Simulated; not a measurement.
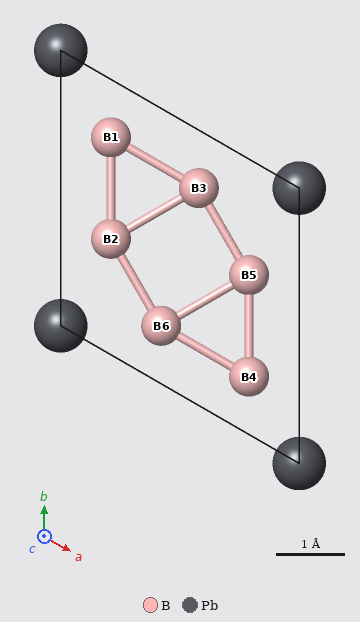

Fig. 1: The input geometry (ball-and-stick view of the cell of the calculation, along the c axis; atoms are numbered from 1 in the order of the input). An atom can appear more than once, as a periodic image.

**PbB6: geometry relaxation (part 1 of 3)**

- system: PbB6 (P6mm, 7 atoms in the cell)
- method: DFT PBE, scalar-relativistic, plane waves, PAW, no spin polarisation

The structure was made by a generator, so it may or may not be a known phase. Figures and captions count atoms from 1; the log counts them from 0 in places.

### The input
```yaml
crystal:
  lattice:
    - [4.05201064, 0.0, 0.0]
    - [-2.02600532, 3.50914415, 0.0]
    - [0.0, 0.0, 5.29895764]
  atoms:
    - { symbol: B, position: [0.2104783, 0.7895217, 0.07358684] }
    - { symbol: B, position: [0.2104783, 0.42095661, 0.07358684] }
    - { symbol: B, position: [0.57904339, 0.7895217, 0.07358684] }
    - { symbol: B, position: [0.7895217, 0.2104783, 0.07358684] }
    - { symbol: B, position: [0.7895217, 0.57904339, 0.07358684] }
    - { symbol: B, position: [0.42095661, 0.2104783, 0.07358684] }
    - { symbol: Pb, position: [0.0, 0.0, 0.78843271] }
basis:
  ecutwfc: 420
kpoints:
  mp_grid: { grid: [6, 6, 4] }
hamiltonian:
  xc: pbe
scf:
  occupations: { method: gaussian, width: 0.1 }
  lower_state_search: "off"
output:
  forces: true
  stress: true
  eigenvalues: true
relax:
  adjacent_minimum: "off"
  f_tol: 0.04
  max_steps: 70
  cell: { stress_tol: 0.4 }
```

Machine: 1 thread of Intel Xeon @ 2.70GHz, 189 GiB of memory available, shared host.

Launched with:
```bash
dft run input.yaml --threads 1 --pin off --max-ram 2560MiB --backend cpu --events-out ev --progress --plain --runs-dir out
```

### Output
```
Engine: dft, x86_64-unknown-linux-gnu
Pseudopotentials: kind: paw
Pseudopotential: B, paw, valence charge 3, recommended cutoff 420 eV (normal), B.paw
Pseudopotential: Pb, paw, valence charge 14, recommended cutoff 420 eV (normal), Pb.paw
Functional definition: PBE
  parameter kappa = 0.804
  parameter beta = 0.06672455060314922
  exchange = pbe_x(kappa = kappa, mu = beta*pi^2/3)
  correlation = pbe_c(beta = beta)
Crystal: 7 atoms, lattice volume = 75.346 Å³
Basis set: ecut = 420 eV, 1433 PW (Γ), exchange–correlation on 60×60×72 points (8 copies of the dense FFT grid, shifted against one another)
Bands: 23, of which v1, the nominal top of the filled ones, is band 16 counted from 1 (15 counted from 0)
Symmetry: 12 space group operations
Space group: P6mm (ITA 183), of the structure as read, at distance tolerance 4.2e-5 Å
k-points: 21 of 144 (time reversal used)
Non-local potential: B, projectors of the file, l = 0: 2, l = 1: 2, l = 2: 1
Non-local potential: Pb, projectors of the file, l = 0: 2, l = 1: 2, l = 2: 2, l = 3: 2
PAW form: soft (Blöchl's): semilocal exchange-correlation on the pseudo side does not see the compensation charge
PAW one-centre angular grid: B, 110 points (default); XC on 64 Gauss nodes
PAW one-centre angular grid: Pb, 590 points (default); XC on 64 Gauss nodes
Initial density: superposition of atomic densities (neutral atoms: chi_scale 0, normalization atom), corrected by the library's trained network
Initial wavefunctions: pseudopotential atomic-orbital guess
Functional: x = pbe(κ = 0.804, μ = 0.2195149727645171), c = pbe(β = 0.06672455060314922)
SCF iter   1: F=—  HF=-12827.473527 eV  |F-HF|=—  |Δ(HF+E_count)|=         —  Δρ=2.82e-2  dr2=1.97e0  ethr=1.77e-3  ⟨swp⟩=10.8  Hψ=3869  notcnv=0  defer=1
preconditioner: auto → LDOS  [metal: Δε(μ)=0.084 eV  Ē_g=15.492 eV  σ=0.100 eV  W_gap=0.45  n_scr=20 (ndim 8)  ℏωp=24.2 eV  f_vac=0.112  D(μ)=0.98/eV (n_scr^D=2)  β→1.0]
SCF iter   2: F=—  HF=-12827.124903 eV  |F-HF|=—  |Δ(HF+E_count)|=   3.49e-1  Δρ=2.68e-2  dr2=1.05e0  ethr=1.77e-3  ⟨swp⟩=4.6  Hψ=1370  notcnv=0  defer=34
SCF iter   3: F=—  HF=-12826.884012 eV  |F-HF|=—  |Δ(HF+E_count)|=   2.41e-1  Δρ=5.67e-3  dr2=4.09e-2  ethr=1.77e-3  ⟨swp⟩=3.9  Hψ=1232  notcnv=0  defer=37
SCF iter   4: F=—  HF=-12826.875079 eV  |F-HF|=—  |Δ(HF+E_count)|=   8.93e-3  Δρ=1.95e-3  dr2=1.59e-3  ethr=1.28e-4  ⟨swp⟩=3.0  Hψ=1049  notcnv=0  defer=37
SCF iter   5: F=—  HF=-12826.875429 eV  |F-HF|=—  |Δ(HF+E_count)|=   3.50e-4  Δρ=9.00e-4  dr2=2.21e-4  ethr=4.98e-6  ⟨swp⟩=2.9  Hψ=747  notcnv=0  defer=37
SCF iter   6: F=—  HF=-12826.875533 eV  |F-HF|=—  |Δ(HF+E_count)|=   1.04e-4  Δρ=2.99e-4  dr2=2.01e-5  ethr=6.90e-7  ⟨swp⟩=2.6  Hψ=772  notcnv=0  defer=37
SCF iter   7: F=—  HF=-12826.875554 eV  |F-HF|=—  |Δ(HF+E_count)|=   2.07e-5  Δρ=8.07e-5  dr2=3.71e-6  ethr=6.29e-8  ⟨swp⟩=2.8  Hψ=937  notcnv=0  defer=37
SCF iter   8: F=—  HF=-12826.875555 eV  |F-HF|=—  |Δ(HF+E_count)|=   6.49e-7  Δρ=2.54e-5  dr2=2.00e-7  ethr=1.16e-8  ⟨swp⟩=3.1  Hψ=867  notcnv=0  defer=37
SCF iter   9: F=-12826.875555 eV  HF=-12826.875555 eV  |F-HF|=3.23e-9  |Δ(HF+E_count)|=   1.68e-7  Δρ=5.91e-6  dr2=1.08e-8  ethr=3.13e-10  ⟨swp⟩=16.8  Hψ=3291  notcnv=0
SCF 1 converged in 9 iterations: F = -12826.875555 eV  dr2 = 1.08e-8
  greatest PAW one-centre occupation: 0.978 electrons in one spin orbital (limit 2), on the Pb atom at site 6 (counted from 0), in its partial waves of l = 2
relax step   1: F+E_penalty+E_count = -12826.87555490 eV  Δ(F+E_penalty+E_count) = +0.000e0 eV  max|allowed force component| = 1.766e1 eV/Å  Δτ_max = 0.0000 Å  P = +94.838 GPa  Ω = 75.346 Å³  (9 SCF iters, dr2 threshold 1.00e-7 eV, accepted)
Crystal: 7 atoms, lattice volume = 82.845 Å³
Basis set: ecut = 420 eV, 1597 PW (Γ), exchange–correlation on 60×60×72 points (8 copies of the dense FFT grid, shifted against one another)
Initial density: handed on by an earlier stage of this run
Initial wavefunctions: those handed on with the density
SCF iter   1: F=—  HF=-12833.478707 eV  |F-HF|=—  |Δ(HF+E_count)|=         —  Δρ=2.69e-2  dr2=1.05e0  ethr=3.10e-3  ⟨swp⟩=9.1  Hψ=3043  notcnv=0
preconditioner: auto → LDOS  [metal: Δε(μ)=0.110 eV  Ē_g=14.456 eV  σ=0.100 eV  W_gap=0.48  n_scr=20 (ndim 8)  ℏωp=23.1 eV  f_vac=0.081  D(μ)=1.36/eV (n_scr^D=8)  β→1.0]
SCF iter   2: F=—  HF=-12833.226106 eV  |F-HF|=—  |Δ(HF+E_count)|=   2.53e-1  Δρ=1.57e-2  dr2=3.07e-1  ethr=3.10e-3  ⟨swp⟩=3.0  Hψ=1042  notcnv=0  defer=34
SCF iter   3: F=—  HF=-12833.154643 eV  |F-HF|=—  |Δ(HF+E_count)|=   7.15e-2  Δρ=2.71e-3  dr2=6.64e-3  ethr=9.61e-4  ⟨swp⟩=3.4  Hψ=903  notcnv=0  defer=34
SCF iter   4: F=—  HF=-12833.154903 eV  |F-HF|=—  |Δ(HF+E_count)|=   2.60e-4  Δρ=1.11e-3  dr2=5.83e-4  ethr=2.08e-5  ⟨swp⟩=2.0  Hψ=909  notcnv=0  defer=34
SCF iter   5: F=—  HF=-12833.155068 eV  |F-HF|=—  |Δ(HF+E_count)|=   1.65e-4  Δρ=5.75e-4  dr2=9.65e-5  ethr=1.82e-6  ⟨swp⟩=2.0  Hψ=777  notcnv=0  defer=34
SCF iter   6: F=—  HF=-12833.155140 eV  |F-HF|=—  |Δ(HF+E_count)|=   7.21e-5  Δρ=2.00e-4  dr2=1.03e-5  ethr=3.01e-7  ⟨swp⟩=2.4  Hψ=777  notcnv=0  defer=34
SCF iter   7: F=—  HF=-12833.155151 eV  |F-HF|=—  |Δ(HF+E_count)|=   1.05e-5  Δρ=5.23e-5  dr2=7.37e-7  ethr=3.23e-8  ⟨swp⟩=2.0  Hψ=770  notcnv=0  defer=34
SCF iter   8: F=-12833.155152 eV  HF=-12833.155151 eV  |F-HF|=4.43e-8  |Δ(HF+E_count)|=   7.49e-7  Δρ=1.39e-5  dr2=8.21e-8  ethr=2.19e-9  ⟨swp⟩=12.2  Hψ=2731  notcnv=0
SCF 2 converged in 8 iterations: F = -12833.155152 eV  dr2 = 8.21e-8
relax step   2: F+E_penalty+E_count = -12833.15515153 eV  Δ(F+E_penalty+E_count) = -6.280e0 eV  max|allowed force component| = 7.123e0 eV/Å  Δτ_max = 0.1909 Å  P = +49.795 GPa  Ω = 82.845 Å³  energy of the carried Pulay correction = -9.119e-3 eV  (8 SCF iters, dr2 threshold 7.00e-7 eV, accepted)
Crystal: 7 atoms, lattice volume = 93.958 Å³
Basis set: ecut = 420 eV, 1825 PW (Γ), exchange–correlation on 60×60×72 points (8 copies of the dense FFT grid, shifted against one another)
SCF iter   1: F=—  HF=-12836.630947 eV  |F-HF|=—  |Δ(HF+E_count)|=         —  Δρ=2.58e-2  dr2=2.01e0  ethr=3.10e-3  ⟨swp⟩=9.2  Hψ=2883  notcnv=0
preconditioner: auto → LDOS  [metal: Δε(μ)=0.058 eV  Ē_g=13.624 eV  σ=0.100 eV  W_gap=0.30  n_scr=22 (ndim 8)  ℏωp=21.7 eV  f_vac=0.106  D(μ)=2.18/eV (n_scr^D=20)  β→1.0]
SCF iter   2: F=—  HF=-12836.109276 eV  |F-HF|=—  |Δ(HF+E_count)|=   5.22e-1  Δρ=1.12e-2  dr2=1.26e-1  ethr=3.10e-3  ⟨swp⟩=2.9  Hψ=1008  notcnv=0  defer=31
SCF iter   3: F=—  HF=-12836.090890 eV  |F-HF|=—  |Δ(HF+E_count)|=   1.84e-2  Δρ=2.79e-3  dr2=3.75e-3  ethr=3.95e-4  ⟨swp⟩=2.0  Hψ=807  notcnv=0  defer=33
SCF iter   4: F=—  HF=-12836.093346 eV  |F-HF|=—  |Δ(HF+E_count)|=   2.46e-3  Δρ=1.21e-3  dr2=6.40e-4  ethr=1.17e-5  ⟨swp⟩=2.0  Hψ=770  notcnv=0  defer=33
SCF iter   5: F=—  HF=-12836.093761 eV  |F-HF|=—  |Δ(HF+E_count)|=   4.15e-4  Δρ=6.10e-4  dr2=1.55e-4  ethr=2.00e-6  ⟨swp⟩=2.1  Hψ=797  notcnv=0  defer=33
SCF iter   6: F=—  HF=-12836.093838 eV  |F-HF|=—  |Δ(HF+E_count)|=   7.67e-5  Δρ=2.76e-4  dr2=2.93e-5  ethr=4.84e-7  ⟨swp⟩=2.0  Hψ=780  notcnv=0  defer=33
SCF iter   7: F=—  HF=-12836.093854 eV  |F-HF|=—  |Δ(HF+E_count)|=   1.63e-5  Δρ=8.01e-5  dr2=2.06e-6  ethr=9.14e-8  ⟨swp⟩=2.0  Hψ=777  notcnv=0  defer=33
SCF iter   8: F=-12836.093857 eV  HF=-12836.093856 eV  |F-HF|=1.76e-7  |Δ(HF+E_count)|=   2.49e-6  Δρ=2.53e-5  dr2=2.07e-7  ethr=2.19e-9  ⟨swp⟩=11.5  Hψ=2650  notcnv=0
SCF 3 converged in 8 iterations: F = -12836.093857 eV  dr2 = 2.07e-7
  greatest PAW one-centre occupation: 0.979 electrons in one spin orbital (limit 2), on the Pb atom at site 6 (counted from 0), in its partial waves of l = 2
relax step   3: F+E_penalty+E_count = -12836.09385664 eV  Δ(F+E_penalty+E_count) = -2.939e0 eV  max|allowed force component| = 2.902e0 eV/Å  Δτ_max = 0.0855 Å  P = +20.142 GPa  Ω = 93.958 Å³  energy of the carried Pulay correction = -2.116e-2 eV  (8 SCF iters, dr2 threshold 7.00e-7 eV, accepted)
Crystal: 7 atoms, lattice volume = 102.578 Å³
Basis set: ecut = 420 eV, 2005 PW (Γ), exchange–correlation on 60×60×72 points (8 copies of the dense FFT grid, shifted against one another)
iter 1 solved again at ethr=2.58e-3 eV; its pass at ethr=3.10e-3 eV (dr2=8.27e-1 eV) is discarded
SCF iter   1: F=—  HF=-12837.301085 eV  |F-HF|=—  |Δ(HF+E_count)|=         —  Δρ=1.78e-2  dr2=8.35e-1  ethr=2.58e-3  ⟨swp⟩=1.0  Hψ=3411  notcnv=0
preconditioner: auto → LDOS  [insulator: Δε(μ)=0.118 eV  Ē_g=12.905 eV  σ=0.100 eV  W_gap=0.59  n_scr=20 (ndim 8)  ℏωp=20.7 eV  f_vac=0.091  D(μ)=2.22/eV (n_scr^D=20)  ε∞_Penn≈3.6  β→1.0]
SCF iter   2: F=—  HF=-12837.096233 eV  |F-HF|=—  |Δ(HF+E_count)|=   2.05e-1  Δρ=7.13e-3  dr2=8.01e-2  ethr=2.58e-3  ⟨swp⟩=2.3  Hψ=902  notcnv=0  defer=1
SCF iter   3: F=—  HF=-12837.078532 eV  |F-HF|=—  |Δ(HF+E_count)|=   1.77e-2  Δρ=1.79e-3  dr2=2.38e-3  ethr=2.50e-4  ⟨swp⟩=2.0  Hψ=913  notcnv=0  defer=38
SCF iter   4: F=—  HF=-12837.079314 eV  |F-HF|=—  |Δ(HF+E_count)|=   7.82e-4  Δρ=7.15e-4  dr2=1.97e-4  ethr=7.43e-6  ⟨swp⟩=2.2  Hψ=689  notcnv=0  defer=38
SCF iter   5: F=—  HF=-12837.079538 eV  |F-HF|=—  |Δ(HF+E_count)|=   2.25e-4  Δρ=3.10e-4  dr2=3.31e-5  ethr=6.16e-7  ⟨swp⟩=2.8  Hψ=806  notcnv=0  defer=38
SCF iter   6: F=—  HF=-12837.079556 eV  |F-HF|=—  |Δ(HF+E_count)|=   1.73e-5  Δρ=1.47e-4  dr2=6.14e-6  ethr=1.03e-7  ⟨swp⟩=2.3  Hψ=679  notcnv=0  defer=38
SCF iter   7: F=—  HF=-12837.079562 eV  |F-HF|=—  |Δ(HF+E_count)|=   5.76e-6  Δρ=4.31e-5  dr2=1.01e-6  ethr=1.92e-8  ⟨swp⟩=2.0  Hψ=774  notcnv=0  defer=38
SCF iter   8: F=-12837.079562 eV  HF=-12837.079562 eV  |F-HF|=2.36e-8  |Δ(HF+E_count)|=   3.14e-7  Δρ=1.49e-5  dr2=9.59e-8  ethr=2.19e-9  ⟨swp⟩=10.1  Hψ=2455  notcnv=0
SCF 4 converged in 8 iterations: F = -12837.079562 eV  dr2 = 9.59e-8
relax step   4: F+E_penalty+E_count = -12837.07956185 eV  Δ(F+E_penalty+E_count) = -9.857e-1 eV  max|allowed force component| = 9.101e-1 eV/Å  Δτ_max = 0.1163 Å  P = +2.183 GPa  Ω = 102.578 Å³  energy of the carried Pulay correction = -2.948e-2 eV  (8 SCF iters, dr2 threshold 7.00e-7 eV, accepted)
Crystal: 7 atoms, lattice volume = 99.355 Å³
Basis set: ecut = 420 eV, 1919 PW (Γ), exchange–correlation on 60×60×72 points (8 copies of the dense FFT grid, shifted against one another)
iter 1 solved again at ethr=6.26e-4 eV; its pass at ethr=3.10e-3 eV (dr2=2.00e-1 eV) is discarded
SCF iter   1: F=—  HF=-12837.222647 eV  |F-HF|=—  |Δ(HF+E_count)|=         —  Δρ=7.78e-3  dr2=2.01e-1  ethr=6.26e-4  ⟨swp⟩=1.0  Hψ=3066  notcnv=0
preconditioner: auto → LDOS  [metal: Δε(μ)=0.039 eV  Ē_g=12.759 eV  σ=0.100 eV  W_gap=0.22  n_scr=20 (ndim 8)  ℏωp=21.1 eV  f_vac=0.040  D(μ)=5.08/eV (n_scr^D=52)  β→1.0]
SCF iter   2: F=—  HF=-12837.183545 eV  |F-HF|=—  |Δ(HF+E_count)|=   3.91e-2  Δρ=4.05e-3  dr2=1.99e-2  ethr=6.26e-4  ⟨swp⟩=2.0  Hψ=949  notcnv=0
SCF iter   3: F=—  HF=-12837.181567 eV  |F-HF|=—  |Δ(HF+E_count)|=   1.98e-3  Δρ=2.52e-3  dr2=8.01e-3  ethr=6.22e-5  ⟨swp⟩=2.0  Hψ=922  notcnv=0  defer=3
SCF iter   4: F=—  HF=-12837.179147 eV  |F-HF|=—  |Δ(HF+E_count)|=   2.42e-3  Δρ=6.87e-4  dr2=2.67e-4  ethr=2.50e-5  ⟨swp⟩=2.0  Hψ=780  notcnv=0  defer=3
SCF iter   5: F=—  HF=-12837.179259 eV  |F-HF|=—  |Δ(HF+E_count)|=   1.12e-4  Δρ=3.51e-4  dr2=3.26e-5  ethr=8.33e-7  ⟨swp⟩=3.0  Hψ=838  notcnv=0  defer=3
SCF iter   6: F=—  HF=-12837.179307 eV  |F-HF|=—  |Δ(HF+E_count)|=   4.75e-5  Δρ=1.16e-4  dr2=4.10e-6  ethr=1.02e-7  ⟨swp⟩=2.3  Hψ=796  notcnv=0  defer=3
SCF iter   7: F=-12837.179312 eV  HF=-12837.179312 eV  |F-HF|=2.90e-7  |Δ(HF+E_count)|=   4.61e-6  Δρ=2.94e-5  dr2=3.67e-7  ethr=2.19e-9  ⟨swp⟩=7.6  Hψ=2442  notcnv=0
SCF 5 converged in 7 iterations: F = -12837.179312 eV  dr2 = 3.67e-7
  greatest PAW one-centre occupation: 0.980 electrons in one spin orbital (limit 2), on the Pb atom at site 6 (counted from 0), in its partial waves of l = 2
relax step   5: F+E_penalty+E_count = -12837.17931184 eV  Δ(F+E_penalty+E_count) = -9.975e-2 eV  max|allowed force component| = 6.976e-1 eV/Å  Δτ_max = 0.1157 Å  P = +0.373 GPa  Ω = 99.355 Å³  energy of the carried Pulay correction = -2.646e-2 eV  (7 SCF iters, dr2 threshold 7.00e-7 eV, accepted)
Crystal: 7 atoms, lattice volume = 95.070 Å³
Basis set: ecut = 420 eV, 1871 PW (Γ), exchange–correlation on 60×60×72 points (8 copies of the dense FFT grid, shifted against one another)
iter 1 solved again at ethr=9.76e-4 eV; its pass at ethr=3.10e-3 eV (dr2=3.12e-1 eV) is discarded
SCF iter   1: F=—  HF=-12837.367894 eV  |F-HF|=—  |Δ(HF+E_count)|=         —  Δρ=1.00e-2  dr2=3.12e-1  ethr=9.76e-4  ⟨swp⟩=1.0  Hψ=3089  notcnv=0
preconditioner: auto → LDOS  [insulator: Δε(μ)=0.097 eV  Ē_g=12.767 eV  σ=0.100 eV  W_gap=0.50  n_scr=20 (ndim 8)  ℏωp=21.5 eV  f_vac=0.020  D(μ)=3.11/eV (n_scr^D=20)  ε∞_Penn≈3.8  β→1.0]
SCF iter   2: F=—  HF=-12837.300176 eV  |F-HF|=—  |Δ(HF+E_count)|=   6.77e-2  Δρ=5.00e-3  dr2=4.87e-2  ethr=9.76e-4  ⟨swp⟩=2.6  Hψ=972  notcnv=0
SCF iter   3: F=—  HF=-12837.289819 eV  |F-HF|=—  |Δ(HF+E_count)|=   1.04e-2  Δρ=1.75e-3  dr2=3.21e-3  ethr=1.52e-4  ⟨swp⟩=2.0  Hψ=1048  notcnv=0  defer=16
SCF iter   4: F=—  HF=-12837.289288 eV  |F-HF|=—  |Δ(HF+E_count)|=   5.31e-4  Δρ=8.32e-4  dr2=2.13e-4  ethr=1.00e-5  ⟨swp⟩=2.1  Hψ=711  notcnv=0  defer=16
SCF iter   5: F=—  HF=-12837.289436 eV  |F-HF|=—  |Δ(HF+E_count)|=   1.48e-4  Δρ=3.76e-4  dr2=3.55e-5  ethr=6.67e-7  ⟨swp⟩=2.8  Hψ=772  notcnv=0  defer=16
SCF iter   6: F=—  HF=-12837.289468 eV  |F-HF|=—  |Δ(HF+E_count)|=   3.25e-5  Δρ=9.17e-5  dr2=2.77e-6  ethr=1.11e-7  ⟨swp⟩=2.3  Hψ=757  notcnv=0  defer=16
SCF iter   7: F=-12837.289470 eV  HF=-12837.289470 eV  |F-HF|=3.17e-7  |Δ(HF+E_count)|=   1.46e-6  Δρ=2.94e-5  dr2=2.80e-7  ethr=2.19e-9  ⟨swp⟩=9.1  Hψ=2487  notcnv=0
SCF 6 converged in 7 iterations: F = -12837.289470 eV  dr2 = 2.80e-7
relax step   6: F+E_penalty+E_count = -12837.28946984 eV  Δ(F+E_penalty+E_count) = -1.102e-1 eV  max|allowed force component| = 6.479e-1 eV/Å  Δτ_max = 0.1339 Å  P = +0.037 GPa  Ω = 95.070 Å³  energy of the carried Pulay correction = -2.228e-2 eV  (7 SCF iters, dr2 threshold 7.00e-7 eV, accepted)
Crystal: 7 atoms, lattice volume = 90.648 Å³
Basis set: ecut = 420 eV, 1751 PW (Γ), exchange–correlation on 60×60×72 points (8 copies of the dense FFT grid, shifted against one another)
iter 1 solved again at ethr=6.06e-4 eV; its pass at ethr=3.10e-3 eV (dr2=1.94e-1 eV) is discarded
```

The PBE cell relaxation behind this (7 atoms in its input) took 50 s of wall time on one thread of Intel Xeon at 2.7 GHz. The machine was shared with other jobs. The program was a development build.
